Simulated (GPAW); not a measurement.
## Local fields in the sheet polarisability of NaCl (honeycomb monolayer)

What do local fields do to the response of NaCl (honeycomb monolayer)?

Method: LDA and many-body steps on it, plane waves, in GPAW 26.7.0.

**1. Set-up**

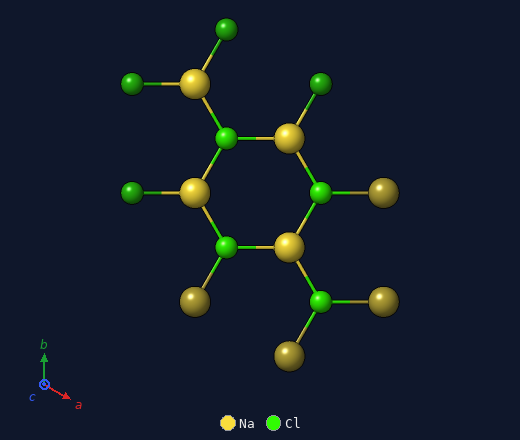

Start, viewed from above; sodium yellow, chlorine green. 2×2×1 cells are drawn. Some periodic images of atoms are drawn too.

The cell holds 2 atoms: 1 Na and 1 Cl. Its edges and angles: a = 4.414 Å, b = 4.414 Å, c = 11.400 Å, α = 90.0°, β = 90.0°, γ = 120.0°. Vacuum lies along c.

Coordinates:

```xyz
2
Lattice="4.4138 0.0000 0.0000 -2.2069 3.8225 0.0000 0.0000 0.0000 11.4000" Properties=species:S:1:pos:R:3
Na    0.0000    2.5483    5.6981
Cl    2.2069    1.2742    5.7015
```

The structure was relaxed with LDA. The runs that relaxed it are not among those shown.

**2. Empty states on the mesh, 12×12×1 mesh, 255 bands**

This step: GPAW 26.7.0; DFT, LDA, plane waves, PAW.

The sums over transitions need many empty states on a uniform mesh; this step solves for them.

File run.py:

```python
import json
import numpy as np
from gpaw.mpi import world
from gpaw import GPAW

calc = GPAW('gs.gpw').fixed_density(kpts={'size': (12, 12, 1), 'gamma': True},
    nbands=297,
    convergence={'bands': 255},
    txt='nscf.txt')
calc.write('full.gpw', mode='all')
res = {}
kpts = calc.get_ibz_k_points()
res['kpts'] = kpts
res['eigenvalues'] = [calc.get_eigenvalues(kpt=k) for k in range(len(kpts))]
res['n_electrons'] = calc.get_number_of_electrons()

if world.rank == 0:
    with open('result.json', 'w') as f:
        json.dump(res, f, default=lambda x: x.tolist())
```

Started as:

```
$ mpirun -n 4 gpaw python run.py
```

Numbers of over 12 decimals in the logs are rounded to 6 here.

Log:

```text
Diagonalizing LCAO Hamiltonian
Converting LCAO to pw mode
convergence criteria:
- Maximum integral of absolute [eigenst]ate change: 4e-08 eV^2 / valence electron
maximum number of iterations: 100

SCF iterations
|iter     |     time |      energy | eigst |  dens |
|iter:   1|  |             | +4.72 |       |
|iter:   2|  |             | +3.51 |       |
|iter:   3|  |             | +2.40 |       |
[...]
|iter:  15|  |             | -6.97 |       |
|iter:  16|  |             | -7.33 |       |
|iter:  17|  |             | -7.65c|       |
SCF steps: 17
  __  _  _
 | _ |_)|_||  |
 |__||  | ||/\| - 26.7.0

Input parameters:
  mode=PW(ecut=450.000000),
  convergence={'bands': 255},
  gpts=array([24, 24, 56]),
  kpts=MonkhorstPack(size=(12, 12, 1), gamma=True),
  maxiter=100,
  nbands=297,
  occupations=Occupations(name='fermi-dirac', width=0.001, fixmagmom=False),
  parallel={},
  xc=XC(name='LDA')
# Writing to full.gpw (mode='all')
  [... matrices ...]

timing:  # [seconds]
  Total: 0.103  # ━━━━━━━━━━━━━━━━━━━━━━━━━━━━━━━━━━━━━━━━━━━━━━━━━━━━━━━━━━━
```

It took 3.6 min on 4 MPI ranks of Arm Neoverse V2, shared host; peak memory 1.4 GiB; 14 min of CPU time.

This step gave:

```
gap                                                           : 5.092 eV
k of the valence top                                          : 0.3333, 0.3333, 0
k of the conduction bottom                                    : 0, 0, 0
least direct gap                                              : 5.263 eV
k points computed                                             : 19
lowest point of the top converged band, above the valence top : 71.2075 eV
```

On this mesh the gap is 5.092 eV.

**3. RPA response**

The response function is computed on a frequency grid, with local fields up to the given cutoff.

This step: linear response, RPA, on LDA, plane waves, PAW.

File run.py:

```python
import json
import numpy as np
from gpaw.mpi import world
from gpaw.response.df import DielectricFunction

df = DielectricFunction('full.gpw',
    ecut=50,
    nbands=255,
    eta=0.2,
    frequencies={'type': 'nonlinear', 'domega0': 0.05, 'omega2': 10.0},
    intraband=False,
    truncation='2D',
    txt='df.txt')
res = {'optical': {}, 'eels': []}
for d in 'x':
    y0, y = df.get_polarizability(direction=d, xc='RPA', filename=None)
    res['optical'][d] = [y0.real, y0.imag, y.real, y.imag]
res['w'] = df.get_frequencies()
for q_c in [[0.0833333333, 0, 0], [0.25, 0, 0], [0.5, 0, 0], [0.75, 0, 0], [1.25, 0, 0]]:
    res['eels'].append(df.get_eels_spectrum(q_c=q_c, xc='RPA', filename=None))

if world.rank == 0:
    with open('result.json', 'w') as f:
        json.dump(res, f, default=lambda x: x.tolist())
```

Started as:

```
$ mpirun -n 4 gpaw python run.py
```

Log:

```text
Using integrator: PointIntegrator
NonLinearFrequencyDescriptor(from 0.000 to 96.227 eV, 387 points)
Nonperiodic BCs:  [False False  True]
Using integrator: PointIntegrator
NonLinearFrequencyDescriptor(from 0.000 to 96.227 eV, 387 points)
Nonperiodic BCs:  [False False  True]

Calculating chi0 body with:
    Ground state adapter containing:
    Number of spins: 1
    Number of kpoints: 144
    Number of irreducible kpoints: 19
    Number of completely occupied states: 7
    Number of partially occupied states: 7
    Occupied states memory: 3.4453125 M / cpu

    Linear response parametrization:
    q_c: [0.0, 0.0, 0.0]
    Number of frequency points: 387
    Planewave cutoff: 50.0
    Number of bands: 255
    Number of planewaves: 163
    Broadening (eta): 0.2
    comm.size: 4
    kncomm.size: 4
    blockcomm.size: 1

    Memory estimate of potentially large arrays:
        chi0_wGG: 156.893967 M / cpu
Integrating chi0 body.

Symmetries of q_c:
    Direct symmetries (Uq -> q): 6
    Indirect symmetries (TUq -> q): 6
In total 12 allowed symmetries.

  [... matrices ...]
19 groups of equivalent kpoints. 86.805556% reduction.

Integral kind: spectral function

Calculating chi0 optical extensions with:
    Ground state adapter containing:
    Number of spins: 1
    Number of kpoints: 144
    Number of irreducible kpoints: 19
    Number of completely occupied states: 7
    Number of partially occupied states: 7
    Occupied states memory: 3.4453125 M / cpu

    Linear response parametrization:
    Number of frequency points: 387
    Planewave cutoff: 50.0
    Number of bands: 255
    Number of planewaves: 163
    Broadening (eta): 0.2
Integrating chi0 head and wings.

Symmetries of q_c:
    Direct symmetries (Uq -> q): 6
    Indirect symmetries (TUq -> q): 6
In total 12 allowed symmetries.

  [... matrices ...]
19 groups of equivalent kpoints. 86.805556% reduction.

Integral kind: spectral function wings

Calculating chi0 body with:
    Ground state adapter containing:
    Number of spins: 1
    Number of kpoints: 144
    Number of irreducible kpoints: 19
    Number of completely occupied states: 7
    Number of partially occupied states: 7
    Occupied states memory: 3.4453125 M / cpu

    Linear response parametrization:
    q_c: [0.0833333333, 0.0, 0.0]
    Number of frequency points: 387
    Planewave cutoff: 50.0
    Number of bands: 255
    Number of planewaves: 165
    Broadening (eta): 0.2
    comm.size: 4
    kncomm.size: 4
    blockcomm.size: 1

    Memory estimate of potentially large arrays:
        chi0_wGG: 160.767746 M / cpu
Integrating chi0 body.

Symmetries of q_c:
    Direct symmetries (Uq -> q): 2
    Indirect symmetries (TUq -> q): 0
In total 2 allowed symmetries.

  [... matrices ...]
78 groups of equivalent kpoints. 45.833333% reduction.

Integral kind: spectral function

[... 4 further calls ...]
```

Wall time 96 s (4 MPI ranks); peak memory 2.8 GiB; 6.4 min of CPU time.

Numbers from this step:

```
static polarisability of the sheet (Å) : 0.2854
the same without local fields          : 0.3910
```

The static value is 0.29.

The Im polarisability of the sheet has structure finer than the step of the table below, so its rows give means over 2 eV, whole bins alone (the curve runs from 0 to 39.8 eV). Peaks (eV: height): xx, no local fields 7.8: 0.961, 9.8: 0.834, 15.6: 0.401; xx, local fields 7.8: 0.614, 9.8: 0.439, 16.4: 0.257.

RPA, broadening 0.2 eV. The Im polarisability of the sheet by photon energy; means over each step:

| photon energy (eV) | xx, no local fields (Å) | xx, local fields (Å) |
| --- | --- | --- |
| 2 | 0.00508 | 0.00360 |
| 4 | 0.0263 | 0.0202 |
| 6 | 0.294 | 0.240 |
| 8 | 0.655 | 0.413 |
| 10 | 0.702 | 0.372 |
| 12 | 0.460 | 0.293 |
| 14 | 0.283 | 0.173 |
| 16 | 0.286 | 0.188 |
| 18 | 0.103 | 0.206 |
| 20 | 0.0615 | 0.127 |
| 22 | 0.0420 | 0.106 |
| 24 | 0.0245 | 0.104 |
| 26 | 0.0154 | 0.0771 |
| 28 | 0.0151 | 0.0552 |
| 30 | 0.0182 | 0.0399 |
| 32 | 0.0163 | 0.0304 |
| 34 | 0.0155 | 0.0268 |
| 36 | 0.0146 | 0.0185 |
| 38 | 0.0135 | 0.0132 |

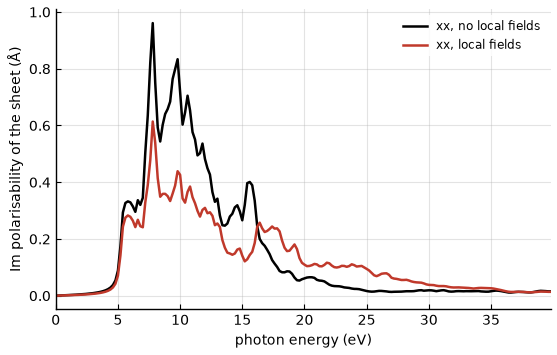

Im polarisability of the sheet, plotted against photon energy.

**4. RPA response, local-field cutoff (12×12×1 mesh, 255 bands, screening to 15 eV, broadening 0.2 eV)**

run.py: that of step 3 with these lines changed.

```diff
@@ -6,3 +6,3 @@
 df = DielectricFunction('full.gpw',
-    ecut=50,
+    ecut=15,
     nbands=255,
@@ -18,3 +18,3 @@
 res['w'] = df.get_frequencies()
-for q_c in [[0.0833333333, 0, 0], [0.25, 0, 0], [0.5, 0, 0], [0.75, 0, 0], [1.25, 0, 0]]:
+for q_c in [[0.5, 0, 0]]:
     res['eels'].append(df.get_eels_spectrum(q_c=q_c, xc='RPA', filename=None))
```

Started as:

```
$ mpirun -n 4 gpaw python run.py
```

Log:

```text
Using integrator: PointIntegrator
NonLinearFrequencyDescriptor(from 0.000 to 96.227 eV, 387 points)
Nonperiodic BCs:  [False False  True]
Using integrator: PointIntegrator
NonLinearFrequencyDescriptor(from 0.000 to 96.227 eV, 387 points)
Nonperiodic BCs:  [False False  True]

Calculating chi0 body with:
    Ground state adapter containing:
    Number of spins: 1
    Number of kpoints: 144
    Number of irreducible kpoints: 19
    Number of completely occupied states: 7
    Number of partially occupied states: 7
    Occupied states memory: 3.4453125 M / cpu

    Linear response parametrization:
    q_c: [0.0, 0.0, 0.0]
    Number of frequency points: 387
    Planewave cutoff: 15.0
    Number of bands: 255
    Number of planewaves: 37
    Broadening (eta): 0.2
    comm.size: 4
    kncomm.size: 4
    blockcomm.size: 1

    Memory estimate of potentially large arrays:
        chi0_wGG: 8.084152 M / cpu
Integrating chi0 body.

Symmetries of q_c:
    Direct symmetries (Uq -> q): 6
    Indirect symmetries (TUq -> q): 6
In total 12 allowed symmetries.

  [... matrices ...]
19 groups of equivalent kpoints. 86.805556% reduction.

Integral kind: spectral function

Calculating chi0 optical extensions with:
    Ground state adapter containing:
    Number of spins: 1
    Number of kpoints: 144
    Number of irreducible kpoints: 19
    Number of completely occupied states: 7
    Number of partially occupied states: 7
    Occupied states memory: 3.4453125 M / cpu

    Linear response parametrization:
    Number of frequency points: 387
    Planewave cutoff: 15.0
    Number of bands: 255
    Number of planewaves: 37
    Broadening (eta): 0.2
Integrating chi0 head and wings.

Symmetries of q_c:
    Direct symmetries (Uq -> q): 6
    Indirect symmetries (TUq -> q): 6
In total 12 allowed symmetries.

  [... matrices ...]
19 groups of equivalent kpoints. 86.805556% reduction.

Integral kind: spectral function wings

Calculating chi0 body with:
    Ground state adapter containing:
    Number of spins: 1
    Number of kpoints: 144
    Number of irreducible kpoints: 19
    Number of completely occupied states: 7
    Number of partially occupied states: 7
    Occupied states memory: 3.4453125 M / cpu

    Linear response parametrization:
    q_c: [0.5, 0.0, 0.0]
    Number of frequency points: 387
    Planewave cutoff: 15.0
    Number of bands: 255
    Number of planewaves: 24
    Broadening (eta): 0.2
    comm.size: 4
    kncomm.size: 4
    blockcomm.size: 1

    Memory estimate of potentially large arrays:
        chi0_wGG: 3.4013671875 M / cpu
Integrating chi0 body.

Symmetries of q_c:
    Direct symmetries (Uq -> q): 2
    Indirect symmetries (TUq -> q): 2
In total 4 allowed symmetries.

  [... matrices ...]
43 groups of equivalent kpoints. 70.138889% reduction.

Integral kind: spectral function
```

Elapsed: 20 s, on 4 MPI ranks; peak memory 1.5 GiB; 79 s of CPU time.

This step gave:

```
static polarisability of the sheet (Å) : 0.2888
the same without local fields          : 0.3910
```

The static value is 0.29.

The Im polarisability of the sheet has structure finer than the step of the table below, so its rows give means over 2.5 eV, whole bins alone (the curve runs from 0 to 39.8 eV). Peaks (eV: height): xx, no local fields 7.80: 0.961, 9.80: 0.834, 15.60: 0.401; xx, local fields 7.80: 0.582, 9.80: 0.454, 16.40: 0.271.

RPA, broadening 0.2 eV. Table of Im polarisability of the sheet by photon energy; means over each step:

| photon energy (eV) | xx, no local fields (Å) | xx, local fields (Å) |
| --- | --- | --- |
| 2.5 | 0.00740 | 0.00532 |
| 5.0 | 0.156 | 0.131 |
| 7.5 | 0.556 | 0.352 |
| 10.0 | 0.682 | 0.375 |
| 12.5 | 0.393 | 0.270 |
| 15.0 | 0.318 | 0.168 |
| 17.5 | 0.131 | 0.238 |
| 20.0 | 0.0629 | 0.148 |
| 22.5 | 0.0367 | 0.135 |
| 25.0 | 0.0189 | 0.0930 |
| 27.5 | 0.0149 | 0.0505 |
| 30.0 | 0.0181 | 0.0278 |
| 32.5 | 0.0160 | 0.0192 |
| 35.0 | 0.0157 | 0.0153 |
| 37.5 | 0.0127 | 0.0106 |

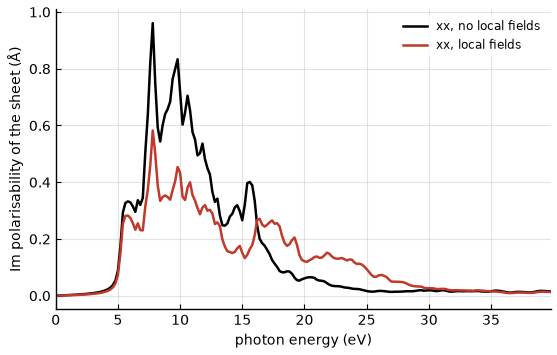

Im polarisability of the sheet, plotted against photon energy.

**5. RPA response, fewer bands (12×12×1 mesh, 12 bands, screening to 50 eV, broadening 0.2 eV)**

run.py: that of step 4 with these lines changed.

```diff
@@ -6,4 +6,4 @@
 df = DielectricFunction('full.gpw',
-    ecut=15,
-    nbands=255,
+    ecut=50,
+    nbands=12,
     eta=0.2,
@@ -18,3 +18,3 @@
 res['w'] = df.get_frequencies()
-for q_c in [[0.5, 0, 0]]:
+for q_c in []:
     res['eels'].append(df.get_eels_spectrum(q_c=q_c, xc='RPA', filename=None))
```

Started as:

```
$ mpirun -n 4 gpaw python run.py
```

Log:

```text
Using integrator: PointIntegrator
NonLinearFrequencyDescriptor(from 0.000 to 31.408 eV, 274 points)
Nonperiodic BCs:  [False False  True]
Using integrator: PointIntegrator
NonLinearFrequencyDescriptor(from 0.000 to 31.408 eV, 274 points)
Nonperiodic BCs:  [False False  True]

Calculating chi0 body with:
    Ground state adapter containing:
    Number of spins: 1
    Number of kpoints: 144
    Number of irreducible kpoints: 19
    Number of completely occupied states: 7
    Number of partially occupied states: 7
    Occupied states memory: 3.4453125 M / cpu

    Linear response parametrization:
    q_c: [0.0, 0.0, 0.0]
    Number of frequency points: 274
    Planewave cutoff: 50.0
    Number of bands: 12
    Number of planewaves: 163
    Broadening (eta): 0.2
    comm.size: 4
    kncomm.size: 4
    blockcomm.size: 1

    Memory estimate of potentially large arrays:
        chi0_wGG: 111.082550 M / cpu
Integrating chi0 body.

Symmetries of q_c:
    Direct symmetries (Uq -> q): 6
    Indirect symmetries (TUq -> q): 6
In total 12 allowed symmetries.

  [... matrices ...]
19 groups of equivalent kpoints. 86.805556% reduction.

Integral kind: spectral function

Calculating chi0 optical extensions with:
    Ground state adapter containing:
    Number of spins: 1
    Number of kpoints: 144
    Number of irreducible kpoints: 19
    Number of completely occupied states: 7
    Number of partially occupied states: 7
    Occupied states memory: 3.4453125 M / cpu

    Linear response parametrization:
    Number of frequency points: 274
    Planewave cutoff: 50.0
    Number of bands: 12
    Number of planewaves: 163
    Broadening (eta): 0.2
Integrating chi0 head and wings.

Symmetries of q_c:
    Direct symmetries (Uq -> q): 6
    Indirect symmetries (TUq -> q): 6
In total 12 allowed symmetries.

  [... matrices ...]
19 groups of equivalent kpoints. 86.805556% reduction.

Integral kind: spectral function wings
```

It took 4 s on 4 MPI ranks; peak memory 1.9 GiB; 15 s of CPU time.

Numbers from this step:

```
static polarisability of the sheet (Å) : 0.2241
the same without local fields          : 0.2500
```

**6. RPA response, scissors (12×12×1 mesh, 255 bands, screening to 50 eV, broadening 0.2 eV)**

run.py: that of step 5 with these lines changed.

```diff
@@ -7,3 +7,3 @@
     ecut=50,
-    nbands=12,
+    nbands=255,
     eta=0.2,
@@ -12,2 +12,3 @@
     truncation='2D',
+    eshift=1.5,
     txt='df.txt')
```

Started as:

```
$ mpirun -n 4 gpaw python run.py
```

Log:

```text
Using integrator: PointIntegrator
NonLinearFrequencyDescriptor(from 0.000 to 96.227 eV, 387 points)
Nonperiodic BCs:  [False False  True]
Using integrator: PointIntegrator
NonLinearFrequencyDescriptor(from 0.000 to 96.227 eV, 387 points)
Nonperiodic BCs:  [False False  True]

Calculating chi0 body with:
    Ground state adapter containing:
    Number of spins: 1
    Number of kpoints: 144
    Number of irreducible kpoints: 19
    Number of completely occupied states: 7
    Number of partially occupied states: 7
    Occupied states memory: 3.4453125 M / cpu

[...]
Ground state adapter containing:
    Number of spins: 1
    Number of kpoints: 144
    Number of irreducible kpoints: 19
    Number of completely occupied states: 7
    Number of partially occupied states: 7
    Occupied states memory: 3.4453125 M / cpu

    Linear response parametrization:
    Number of frequency points: 387
    Planewave cutoff: 50.0
    Number of bands: 255
    Number of planewaves: 163
    Broadening (eta): 0.2
Integrating chi0 head and wings.

Symmetries of q_c:
    Direct symmetries (Uq -> q): 6
    Indirect symmetries (TUq -> q): 6
In total 12 allowed symmetries.

  [... matrices ...]
19 groups of equivalent kpoints. 86.805556% reduction.

Integral kind: spectral function wings
```

It took 13 s on 4 MPI ranks; peak memory 2.7 GiB.

This step gave:

- static polarisability of the sheet (Å): 0.2505
- the same without local fields: 0.3369

The static value is 0.25.

The Im polarisability of the sheet has structure finer than the step of the table below, so its rows give means over 2.5 eV, whole bins alone (the curve runs from 0 to 39.8 eV). Peaks (eV: height): xx, no local fields 9.20: 0.924, 11.20: 0.824, 17.00: 0.405; xx, local fields 9.40: 0.604, 11.40: 0.449, 17.80: 0.261.

RPA, broadening 0.2 eV. Im polarisability of the sheet against photon energy; means over each step:

| photon energy (eV) | xx, no local fields (Å) | xx, local fields (Å) |
| --- | --- | --- |
| 2.5 | 0.00374 | 0.00263 |
| 5.0 | 0.0175 | 0.0131 |
| 7.5 | 0.288 | 0.228 |
| 10.0 | 0.702 | 0.412 |
| 12.5 | 0.594 | 0.343 |
| 15.0 | 0.310 | 0.208 |
| 17.5 | 0.273 | 0.192 |
| 20.0 | 0.0858 | 0.193 |
| 22.5 | 0.0547 | 0.112 |
| 25.0 | 0.0279 | 0.107 |
| 27.5 | 0.0156 | 0.0811 |
| 30.0 | 0.0163 | 0.0538 |
| 32.5 | 0.0173 | 0.0355 |
| 35.0 | 0.0158 | 0.0286 |
| 37.5 | 0.0145 | 0.0196 |

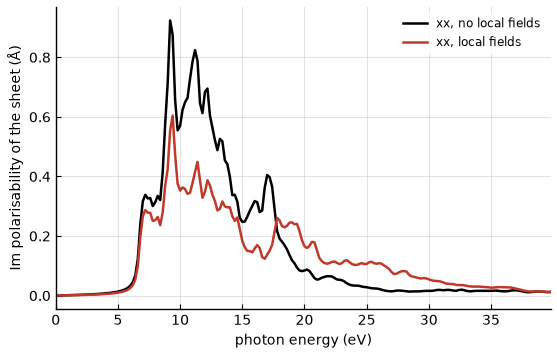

Im polarisability of the sheet against photon energy.

**7. RPA response, more bands than the file holds (12×12×1 mesh, 765 bands, screening to 30 eV, broadening 0.2 eV)**

run.py: that of step 6 with these lines changed.

```diff
@@ -6,4 +6,4 @@
 df = DielectricFunction('full.gpw',
-    ecut=50,
-    nbands=255,
+    ecut=30,
+    nbands=765,
     eta=0.2,
@@ -12,3 +12,2 @@
     truncation='2D',
-    eshift=1.5,
     txt='df.txt')
```

Started as:

```
$ mpirun -n 4 gpaw python run.py
```

Log:

```text

--- the script ended with ---
AssertionError: (765, 297)
```

It took 11 s on 4 MPI ranks; peak memory 0.62 GiB.

The run stopped with an error after 11 s.

The fault put into this input: more bands than the file holds.

**8. The runs together**

Times are wall times on 4 MPI ranks of Arm Neoverse V2, shared host, good to a factor of about two.

The polarisability of a sheet is α = (ε − 1) L / 4π, with L the height of the cell, and does not depend on L.

| run | static polarisability (Å) | without local fields | time |
| --- | --- | --- | --- |
| RPA response | 0.29 | 0.39 | 96 s |
| RPA response, local-field cutoff (12×12×1 mesh, 255 bands, screening to 15 eV, broadening 0.2 eV) | 0.29 | 0.39 | 20 s |
| RPA response, fewer bands (12×12×1 mesh, 12 bands, screening to 50 eV, broadening 0.2 eV) | 0.22 | 0.25 | 4 s |
| RPA response, scissors (12×12×1 mesh, 255 bands, screening to 50 eV, broadening 0.2 eV) | 0.25 | 0.34 | 13 s |

**9. Outcome**

| Property | Result |
| --- | --- |
| RPA response | static polarisability (Å) 0.29 |
| RPA response, local-field cutoff (12×12×1 mesh, 255 bands, screening to 15 eV, broadening 0.2 eV) | static polarisability (Å) 0.29 |
| RPA response, fewer bands (12×12×1 mesh, 12 bands, screening to 50 eV, broadening 0.2 eV) | static polarisability (Å) 0.22 |
| RPA response, scissors (12×12×1 mesh, 255 bands, screening to 50 eV, broadening 0.2 eV) | static polarisability (Å) 0.25 |

What this shows: In the optical limit the electronic static polarisability (Å) is 0.29, against 0.39 without local fields. RPA response, local-field cutoff (12×12×1 mesh, 255 bands, screening to 15 eV, broadening 0.2 eV): static polarisability (Å) = 0.29. RPA response, fewer bands (12×12×1 mesh, 12 bands, screening to 50 eV, broadening 0.2 eV): static polarisability (Å) = 0.22. RPA response, scissors (12×12×1 mesh, 255 bands, screening to 50 eV, broadening 0.2 eV): static polarisability (Å) = 0.25. ε(0) converges slowly with a Γ-centred mesh, and this one is not shown settled. Unless a shift is named, the levels are those of the density functional, and only a kernel with a long-range part can bind an exciton.

[Paths, hosts, dates, memory and timing lines, banners, echoed tables and standing remarks are left out of the program output.]

[Logs are printed without paths, hosts, clocks, repeated set-up lines and the standing remarks that a program may print on its own settings, such as how far it seeks lower states.]

[Runs of the session that timed out or met a known fault of the program may be left out.]

[Hosts, paths, dates, database ids (printed as entryN), source tags and the programs' standing remarks are cut or masked in the printed files.]
